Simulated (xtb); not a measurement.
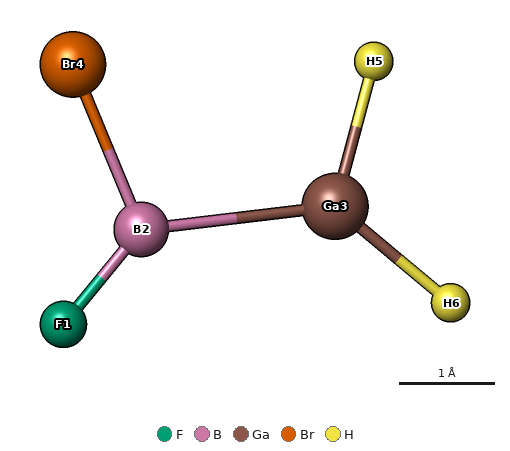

Figure 1. The input geometry (ball-and-stick view, seen at an oblique angle; atoms are numbered from 1 in the order of the input). Sticks mark near contacts. Bond lengths as drawn: B–Br 1.88 Å, B–F 1.31 Å, B–Ga 2.11 Å and Ga–H 1.59 Å.

# Run report: GaBH2BrF, energy and gradient calculation

The run: energy and gradient calculation of GaBH2BrF. Method and program: GFN1-xTB (xtb 6.7.1 later snapshot).

The geometry comes from this level: GFN2-xTB.

Input (struc.xyz)
```
6

F     -1.09458000    -1.88984000     0.79679000
B     -0.53338000    -0.97338000     0.04824000
Ga     0.45007000     0.86407000     0.34598000
Br    -0.55715000    -1.25509000    -1.81359000
H      0.95924000     1.51226000    -1.01423000
H      0.77580000     1.74199000     1.63680000
```

Run on 1 thread of Arm Neoverse V1, 24 GiB of memory available, shared host.

Run as:
```bash
xtb --etemp 2000 --gfn 1 --grad -- struc.xyz > struc.out 2> xtb.err
```

Output
```
* xtb version 6.7.1
   ID    Z sym.   atoms
    1    9 F      1
    2    5 B      2
    3   31 Ga     3
    4   35 Br     4
    5    1 H      5, 6

           -------------------------------------------------
          |                Calculation Setup                |
           -------------------------------------------------

          program call               : xtb --etemp 2000 --gfn 1 --grad -- struc.xyz
          coordinate file            : struc.xyz
          omp threads                :                     1

           -------------------------------------------------
          |                 G F N 1 - x T B                 |
           -------------------------------------------------

      * Hamiltonian:
        H0-scaling (s, p, d)           1.850000    2.250000    2.000000
        zeta-weighting                 0.000000
      * Dispersion:
        s8                             2.400000
        a1                             0.630000
        a2                             5.000000
        s9                             0.000000
      * Repulsion:
        kExp                           1.500000
        rExp                           1.000000
      * Coulomb:
        alpha                          2.000000
        third order                    atomic
        anisotropic                    false
      * Halogen bond correction:
        rad-scale                      1.300000
        damping                        0.440000

          ...................................................
          :                      SETUP                      :
          :.................................................:
          :  # basis functions                  32          :
          :  # atomic orbitals                  30          :
          :  # shells                           14          :
          :  # electrons                        22          :
          :  # halogen bonds                     0          :
          :  max. iterations                   250          :
          :  Hamiltonian                  GFN1-xTB          :
          :  restarted?                      false          :
          :  GBSA solvation                  false          :
          :  PC potential                    false          :
          :  electronic temp.         2000.0000000     K    :
          :  accuracy                    1.0000000          :
          :  -> integral cutoff          0.2500000E+02      :
          :  -> integral neglect         0.1000000E-07      :
          :  -> SCF convergence          0.1000000E-05 Eh   :
          :  -> wf. convergence          0.2000000E-04 e    :
          :  Broyden damping             0.4000000          :
          :  net charge                          0          :
          :  unpaired electrons                  0          :
          ...................................................

 iter      E             dE          RMSdq      gap      omega  full diag
   1    -12.8536871 -0.128537E+02  0.627E+00    3.79       0.0  T
   2    -12.9363042 -0.826170E-01  0.345E+00    3.34       1.0  T
   3    -12.9373170 -0.101281E-02  0.124E+00    3.25       1.0  T
   4    -12.9373824 -0.654081E-04  0.247E-01    3.24       1.0  T
   5    -12.9377084 -0.326007E-03  0.677E-02    3.27       1.0  T
   6    -12.9377386 -0.302061E-04  0.203E-02    3.26       2.0  T
   7    -12.9377416 -0.295887E-05  0.218E-03    3.27      18.7  T
   8    -12.9377416 -0.218629E-07  0.590E-04    3.27      69.2  T
   9    -12.9377416 -0.212363E-08  0.342E-05    3.27    1195.0  T
  10    -12.9377416 -0.165201E-11  0.236E-05    3.27    1729.2  T

   *** convergence criteria satisfied after 10 iterations ***

         #    Occupation            Energy/Eh            Energy/eV
      -------------------------------------------------------------
         1        2.0000           -0.8633667             -23.4934
       ...           ...                  ...                  ...
         5        2.0000           -0.5717123             -15.5571
         6        2.0000           -0.5593745             -15.2214
         7        2.0000           -0.5170318             -14.0692
         8        2.0000           -0.4696744             -12.7805
         9        2.0000           -0.4679913             -12.7347
        10        2.0000           -0.4430958             -12.0573
        11        1.9998           -0.4078320             -11.0977 (HOMO)
        12        0.0002           -0.2877870              -7.8311 (LUMO)
        13                         -0.1993157              -5.4237
        14                         -0.1665225              -4.5313
        15                         -0.1487372              -4.0473
        16                         -0.1180878              -3.2133
       ...                                ...                  ...
        30                          0.9103198              24.7711
      -------------------------------------------------------------
                  HL-Gap            0.1200450 Eh            3.2666 eV
             Fermi-level           -0.3477970 Eh           -9.4640 eV

 SCC (total)                   0 d,  0 h,  0 min,  0.005 sec
 SCC setup                      ...        0 min,  0.000 sec (  1.466%)
 Dispersion                     ...        0 min,  0.000 sec (  0.764%)
 classical contributions        ...        0 min,  0.000 sec (  0.118%)
 integral evaluation            ...        0 min,  0.001 sec ( 23.300%)
 iterations                     ...        0 min,  0.002 sec ( 37.159%)
 molecular gradient             ...        0 min,  0.002 sec ( 34.039%)
 printout                       ...        0 min,  0.000 sec (  2.889%)

         :::::::::::::::::::::::::::::::::::::::::::::::::::::
         ::                     SUMMARY                     ::
         :::::::::::::::::::::::::::::::::::::::::::::::::::::
         :: total energy             -12.879899953488 Eh    ::
         :: gradient norm              0.085819958560 Eh/a0 ::
         :: HOMO-LUMO gap              3.266590469745 eV    ::
         ::.................................................::
         :: SCC energy               -12.937741591334 Eh    ::
         :: -> electrostatic           0.022544509706 Eh    ::
         :: repulsion energy           0.059453870774 Eh    ::
         :: dispersion energy         -0.001612232928 Eh    ::
         :: halogen bond corr.         0.000000000000 Eh    ::
         :: add. restraining           0.000000000000 Eh    ::
         :: total charge               0.000000000001 e     ::
         :::::::::::::::::::::::::::::::::::::::::::::::::::::

           -------------------------------------------------
          |                Property Printout                |
           -------------------------------------------------

    * Orbital Energies and Occupations

         #    Occupation            Energy/Eh            Energy/eV
      -------------------------------------------------------------
         1        2.0000           -0.8633667             -23.4934
         2        2.0000           -0.7319878             -19.9184
         3        2.0000           -0.6102339             -16.6053
         4        2.0000           -0.5740366             -15.6203
         5        2.0000           -0.5717123             -15.5571
         6        2.0000           -0.5593745             -15.2214
         7        2.0000           -0.5170318             -14.0692
         8        2.0000           -0.4696744             -12.7805
         9        2.0000           -0.4679913             -12.7347
        10        2.0000           -0.4430958             -12.0573
        11        1.9998           -0.4078320             -11.0977 (HOMO)
        12        0.0002           -0.2877870              -7.8311 (LUMO)
        13                         -0.1993157              -5.4237
        14                         -0.1665225              -4.5313
        15                         -0.1487372              -4.0473
        16                         -0.1180878              -3.2133
        17                         -0.1161922              -3.1618
        18                         -0.1108666              -3.0168
        19                         -0.0885054              -2.4084
        20                         -0.0671593              -1.8275
        21                         -0.0538987              -1.4667
        22                         -0.0463162              -1.2603
       ...                                ...                  ...
        30                          0.9103198              24.7711
      -------------------------------------------------------------
                  HL-Gap            0.1200450 Eh            3.2666 eV
             Fermi-level           -0.3477970 Eh           -9.4640 eV

  Mulliken/CM5 charges         n(s)   n(p)   n(d)
     1     -0.26956 -0.21750   1.793  5.476  0.000
     2      0.35647  0.15416   1.037  1.607  0.000
     3      0.28043  0.22324   1.342  1.206  0.171
     4     -0.08205  0.02129   1.923  5.167 -0.008
     5     -0.14604 -0.09324   1.146  0.000  0.000
     6     -0.13925 -0.08795   1.139  0.000  0.000

Wiberg/Mayer (AO) data.
largest (>0.10) Wiberg bond orders for each atom

 ---------------------------------------------------------------------------
     #   Z sym  total        # sym  WBO       # sym  WBO       # sym  WBO
 ---------------------------------------------------------------------------
     1   9      1.194 --     2      1.064
     2   5      3.100 --     4      1.088     1      1.064     3      0.840
     3  31      2.838 --     5      0.875     6      0.851     2      0.840
                             4      0.209
     4  35      1.379 --     2      1.088     3      0.209
     5   1      0.982 --     3      0.875
     6   1      0.985 --     3      0.851
 ---------------------------------------------------------------------------

Topologies differ in total number of bonds
Writing topology from bond orders to xtbtopo.mol

 dipole moment from electron density (au)
     X       Y       Z
  -0.0381  -0.0158   0.4353  total (Debye):    1.111

           -------------------------------------------------
          | TOTAL ENERGY              -12.879899953488 Eh   |
          | GRADIENT NORM               0.085819958560 Eh/α |
          | HOMO-LUMO GAP               3.266590469745 eV   |
           -------------------------------------------------

------------------------------------------------------------------------
------------------------------------------------------------------------
 total:
 *  cpu-time:     0 d,  0 h,  0 min,  0.011 sec
 * ratio c/w:     1.000 speedup
 SCF:
 *  cpu-time:     0 d,  0 h,  0 min,  0.005 sec
 * ratio c/w:     1.000 speedup
```

Standard error
```
normal termination of xtb
```

Summary

| quantity | value |
| --- | --- |
| outcome | converged |
| electrons treated | 22 |
| total energy | −12.879900 hartree |
| dispersion energy | −0.001612 hartree |
| basis functions | 32 |
| largest force | 3.047 eV/Å |
| HOMO | −11.10 eV |
| LUMO | −7.83 eV |
| dipole moment | 1.11 D |
| peak memory | 0.075 GiB |

Notes

Settings chosen away from the usual ones: method = gfn1-xtb; task = gradient; x = {"etemp": 2000}. These settings are looser than, or depart from, a standard set-up, so the numbers are not reference values for this system.
